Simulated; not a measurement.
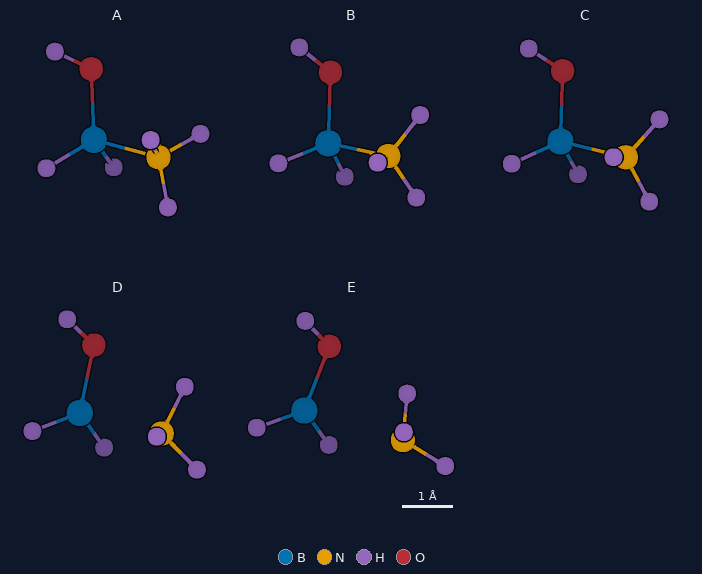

5 geometries from one relaxation of BNH6O, in shuffled order. A ball-and-stick model, seen from a free direction.

The run was meant to prepare an end point of a later path (reaction) calculation, from a guessed geometry; whether the relaxed structure still is that end point isn't judged here.

Theory: RKS PBE-D4/def2-SVP. (no spin polarisation; force threshold 0.03 eV/Å; at most 50 steps)

Order the frames from highest to lowest energy.

E, D, B, C, A. They are steps 0, 2, 4, 7, 13, at +12.7 kcal/mol, +7.93 kcal/mol, +3.58 kcal/mol, +0.63 kcal/mol relative to the last. Over 12 accepted moves (13 points after the start) the energy falls by 12.7 kcal/mol. Largest force component: 0.57 eV/Å at the start, 0.014 eV/Å at the end. The line search rejected the trial step at point 9 of the run, counted from 0. The atom that moves furthest after the best rigid fit is an H atom (0.92 Å). Largest moves by element: H 0.92 Å, B 0.61 Å, N 0.47 Å, O 0.24 Å. Some distances before and after: B–N 2.741 → 1.706 Å, B–O 1.390 → 1.435 Å, B–H 1.215 → 1.238 Å, H–N 1.044 → 1.031 Å. New bonds form, among them: B–N (2.74 → 1.71 Å). Among the angles between lasting bonds that change: H–B–H 123.5° → 114.4°, H–B–O 120.5° → 117.3°, H–B–O 115.6° → 113.5°.

Limits of the set-up: the start holds two separate molecules, 2.2 Å apart at their closest, whose relative position is a soft coordinate.

The PBE-D4/def2-SVP relaxation behind this (9 atoms in its input) needed 25 s of wall time on one thread of Arm Neoverse V1, with a peak memory of 0.13 GiB. Launch command: `dft run input.yaml --threads 1 --pin off --max-ram 2048MiB --backend cpu --events-out ev --progress --plain --runs-dir out`. The host was shared, so the time is rough. The program was a development build.
